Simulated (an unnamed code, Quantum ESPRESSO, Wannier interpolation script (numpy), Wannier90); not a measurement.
# free-standing square Ti monolayer, spacing 2.904 A: intrinsic Hall effects, part 2 of 3

Aim: the intrinsic anomalous Hall and Nernst conductivities of free-standing square Ti monolayer, spacing 2.904 A, and how far they are converged.

Quantum ESPRESSO and Wannier90; PBEsol, plane waves, spinors with spin–orbit coupling; Wannier interpolation.

So far. Step 2 (Self-consistent run): The run ends ferromagnetic, in the typed pattern.

## Step 7: Check of the interpolation

Level of this step: PBEsol plane-wave DFT on spinors with spin-orbit coupling, PseudoDojo norm-conserving fully relativistic potentials; Wannier interpolation (Wannier90).

Before any sum the model is held against the path.

File w.win:

```
(the same file with)
geninterp = true
```

Launch:

```sh
$ OMP_NUM_THREADS=1 postw90.x w > geninterp.out
```

What it wrote:

```text
[excerpt: banners, tables of k-points and intermediate centres left out]
                                    SYSTEM
                                    ------
                              Lattice Vectors (Ang)
                    a_1     2.904000   0.000000   0.000000
                    a_2     0.000000   2.904000   0.000000
                    a_3     0.000000   0.000000  14.000000
                   Unit Cell Volume:     118.06502  (Ang^3)
                        Reciprocal-Space Vectors (Ang^-1)
                    b_1     2.163631   0.000000   0.000000
                    b_2     0.000000   2.163631   0.000000
                    b_3     0.000000   0.000000   0.448799
 *----------------------------------------------------------------------------*
 |   Site       Fractional Coordinate          Cartesian Coordinate (Ang)     |
 +----------------------------------------------------------------------------+
 | ti   1   0.00000   0.00000   0.50000   |    0.00000   0.00000   7.00000    |
 *----------------------------------------------------------------------------*
 *-------------------------------- POSTW90 -----------------------------------*
 |  Number of Wannier Functions               :                18             |
 |  Number of electrons per state             :                 1             |
 |  Scissor shift applied to conduction bands :             0.000             |
 |  Number of valence bands                   :       not defined             |
 |  Fermi energy (eV)                         :             0.000             |
 |  Output verbosity (1=low, 5=high)          :                 1             |
 |  Timing Level (1=low, 5=high)              :                 1             |
 |  Optimisation (0=memory, 3=speed)          :                 3             |
[... cut ...]
 *----------------------------------------------------------------------------*
 *----------------------------------------------------------------------------*
 *------------------------Generic Band Interpolation--------------------------*
 |  Compute Properties at given k-points      :                 T             |
 |  Calculate band gradients                  :                 F             |
 |  Write data into a single file             :                 T             |
 *----------------------------------------------------------------------------*
 *---------------------------------- K-MESH ----------------------------------*
 +----------------------------------------------------------------------------+
 |                    Distance to Nearest-Neighbour Shells                    |
 |                    ------------------------------------                    |
 |          Shell             Distance (Ang^-1)          Multiplicity         |
 |          -----             -----------------          ------------         |
 +----------------------------------------------------------------------------+
 | The b-vectors are chosen automatically                                     |
 | The following shells are used:                       1,  2                 |
 +----------------------------------------------------------------------------+
 |                        Shell   # Nearest-Neighbours                        |
 |                        -----   --------------------                        |
 |                          1               4                                 |
 |                          2               2                                 |
 +----------------------------------------------------------------------------+
 | Completeness relation is fully satisfied [Eq. (B1), PRB 56, 12847 (1997)]  |
 +----------------------------------------------------------------------------+
 |                  b_k Vectors (Ang^-1) and Weights (Ang^2)                  |
 |                  ----------------------------------------                  |
 |            No.         b_k(x)      b_k(y)      b_k(z)        w_b           |
 |            ---        --------------------------------     --------        |
 +----------------------------------------------------------------------------+
 |                           b_k Directions (Ang^-1)                          |
 |                           -----------------------                          |
 |            No.           x           y           z                         |
 |            ---        --------------------------------                     |
 +----------------------------------------------------------------------------+
 Reading restart information from file w.chk :
 written on   at 20:27:53 ... done
 *---------------------------------------------------------------------------*
 |                      Generic Band Interpolation routines                  |
 *---------------------------------------------------------------------------*
 |                                All done.                                  |
 *---------------------------------------------------------------------------*
 All done: postw90 exiting
```

Hardware: 1 MPI rank of Intel Xeon at 2.70GHz, shared host.

Wannier model against the run's bands. Electronic bands along the path, in eV, zero at the Fermi level; # counts the bands kept:

| point | #1 | #2 | #3 | #4 | #5 | #6 | #7 | #8 |
| --- | --- | --- | --- | --- | --- | --- | --- | --- |
| Γ | -4.22 | -3.10 | -1.55 | -0.70 | -0.17 | 0.16 | 0.65 | 1.03 |
| X | -1.61 | -1.24 | -0.07 | 0.20 | 0.26 | 0.49 | 1.07 | 1.27 |
| M | -1.75 | -0.96 | -0.55 | -0.53 | 0.84 | 1.14 | 1.15 | 2.31 |
| Γ | -4.22 | -3.10 | -1.55 | -0.70 | -0.17 | 0.16 | 0.65 | 1.03 |

The same for DFT:

| point | #1 | #2 | #3 | #4 | #5 | #6 | #7 | #8 |
| --- | --- | --- | --- | --- | --- | --- | --- | --- |
| Γ | -4.22 | -3.10 | -1.55 | -0.70 | -0.17 | 0.16 | 0.65 | 1.03 |
| X | -1.60 | -1.28 | -0.06 | 0.26 | 0.32 | 0.43 | 1.07 | 1.27 |
| M | -1.79 | -0.98 | -0.53 | -0.52 | 0.85 | 1.16 | 1.17 | 2.32 |
| Γ | -4.22 | -3.10 | -1.55 | -0.70 | -0.17 | 0.16 | 0.65 | 1.03 |

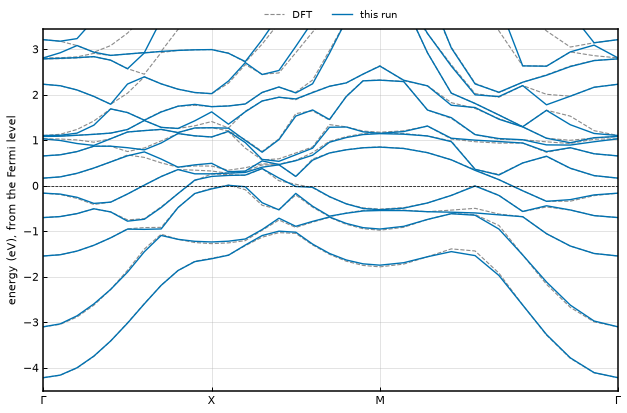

Electronic bands along the path; dashed: DFT.

Read from the output:

```yaml
miss_along_the_path_near_the_fermi_energy_r_m_s: 0.0309 eV
miss_along_the_path_near_the_fermi_energy_largest: 0.1893 eV
```

## Step 8: Hall conductivity by postw90

postw90 sums the same curvature point by point at zero temperature, here on a coarse mesh as a check of size and sign.

File w.win:

```
(the same file with)
berry = true
berry_task = ahc
berry_kmesh = 55 55 1
berry_curv_adpt_kmesh = 5
berry_curv_adpt_kmesh_thresh = 100
fermi_energy_min = -2.2958
fermi_energy_max = -0.2958
fermi_energy_step = 0.1
```

Launch:

```sh
$ OMP_NUM_THREADS=1 mpirun -n 2 postw90.x w > ahc.out
```

What it wrote:

```text
[excerpt: banners, tables of k-points and intermediate centres left out]
                                    SYSTEM
                                    ------
                              Lattice Vectors (Ang)
                    a_1     2.904000   0.000000   0.000000
                    a_2     0.000000   2.904000   0.000000
                    a_3     0.000000   0.000000  14.000000
                   Unit Cell Volume:     118.06502  (Ang^3)
                        Reciprocal-Space Vectors (Ang^-1)
                    b_1     2.163631   0.000000   0.000000
                    b_2     0.000000   2.163631   0.000000
                    b_3     0.000000   0.000000   0.448799
 *----------------------------------------------------------------------------*
 |   Site       Fractional Coordinate          Cartesian Coordinate (Ang)     |
 +----------------------------------------------------------------------------+
 | ti   1   0.00000   0.00000   0.50000   |    0.00000   0.00000   7.00000    |
 *----------------------------------------------------------------------------*
 *-------------------------------- POSTW90 -----------------------------------*
 |  Number of Wannier Functions               :                18             |
 |  Number of electrons per state             :                 1             |
 |  Scissor shift applied to conduction bands :             0.000             |
 |  Number of valence bands                   :       not defined             |
 |  Fermi energy     :      21 steps from   -2.296 to   -0.296 eV             |
 |  Output verbosity (1=low, 5=high)          :                 1             |
 |  Timing Level (1=low, 5=high)              :                 1             |
 |  Optimisation (0=memory, 3=speed)          :                 3             |
[... cut ...]
 ==========     0.0000    -0.0000     9.2718
 Fermi energy (ev):   -1.2958
  Points triggering refinement:    0( 0.00%)
 AHC (S/cm)       x          y          z
 ==========    -0.0000     0.0000     7.5597
 Fermi energy (ev):   -1.1958
  Points triggering refinement:    0( 0.00%)
 AHC (S/cm)       x          y          z
 ==========    -0.0000     0.0000     6.2641
 Fermi energy (ev):   -1.0958
  Points triggering refinement:    0( 0.00%)
 AHC (S/cm)       x          y          z
 ==========     0.0000     0.0000    14.6876
 Fermi energy (ev):   -0.9958
  Points triggering refinement:    0( 0.00%)
 AHC (S/cm)       x          y          z
 ==========    -0.0000     0.0000     9.1184
 Fermi energy (ev):   -0.8958
  Points triggering refinement:    8( 0.26%)
 AHC (S/cm)       x          y          z
 ==========    -0.0000    -0.0000   -41.2073
 Fermi energy (ev):   -0.7958
  Points triggering refinement:    0( 0.00%)
 AHC (S/cm)       x          y          z
 ==========    -0.0000     0.0000   -28.3886
 Fermi energy (ev):   -0.6958
  Points triggering refinement:    8( 0.26%)
 AHC (S/cm)       x          y          z
 ==========     0.0000     0.0000   -46.2602
 Fermi energy (ev):   -0.5958
  Points triggering refinement:    0( 0.00%)
 AHC (S/cm)       x          y          z
 ==========     0.0000    -0.0000    23.8170
 Fermi energy (ev):   -0.4958
  Points triggering refinement:    0( 0.00%)
 AHC (S/cm)       x          y          z
 ==========    -0.0000    -0.0000     5.1186
 Fermi energy (ev):   -0.3958
  Points triggering refinement:    0( 0.00%)
 AHC (S/cm)       x          y          z
 ==========     0.0000     0.0000   -39.5904
 Fermi energy (ev):   -0.2958
  Points triggering refinement:    0( 0.00%)
 AHC (S/cm)       x          y          z
 ==========     0.0000     0.0000   -89.2291
 All done: postw90 exiting
```

T = 0 K, mesh [55, 55, 1]. The anomalous Hall conductivity, xy by shift of the Fermi energy, zero at the Fermi energy typed for the model:

| shift of the Fermi energy (eV) | anomalous Hall conductivity, xy (e²/h) |
| --- | --- |
| -1.000 | -0.063 |
| -0.900 | 0.03 |
| -0.800 | 0.051 |
| -0.700 | 0.215 |
| -0.600 | 0.206 |
| -0.500 | 0.315 |
| -0.400 | 0.1 |
| -0.300 | 0.06 |
| -0.200 | 0.045 |
| -0.100 | 0.034 |
| 0.000 | 0.027 |
| 0.100 | 0.023 |
| 0.200 | 0.053 |
| 0.300 | 0.033 |
| 0.400 | -0.149 |
| 0.500 | -0.103 |
| 0.600 | -0.167 |
| 0.700 | 0.086 |
| 0.800 | 0.018 |
| 0.900 | -0.143 |
| 1.000 | -0.322 |

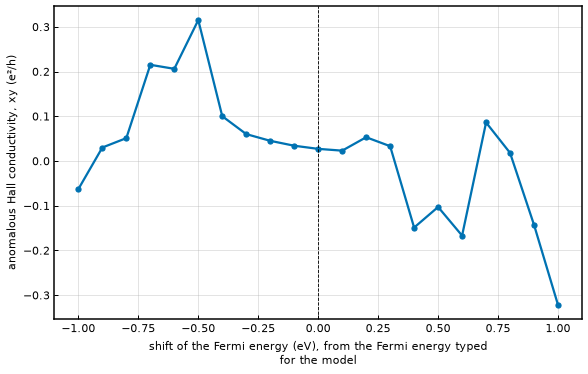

Anomalous Hall conductivity, xy, plotted against shift of the Fermi energy.

The scan is centred on the Fermi energy typed for the model. At zero temperature and on this coarse mesh it is a rough check: at zero shift it gives 0.027 against 0.031 from the script's dense sum, whose Fermi energy is moved by -49 meV.

[end of part 2 of 3]

[Logs and program files are shortened in this print: banners, set-up blocks, solver, clock and traceback lines can be left out without a mark of their own.]

[Logs are printed without paths, hosts, clocks, repeated set-up lines and the standing remarks that a program may print on its own settings, such as how far it seeks lower states.]

[Hosts, paths, dates, database ids (printed as entryN), source tags and the programs' standing remarks are cut or masked in the printed files.]

[Where a cell is said to come from a database of computed structures, the database is the Materials Project.]

[Lattice constants of own cells that a recipe calls measured were typed without a cited source.]

[This study's Quantum ESPRESSO runs used version 7.5.]
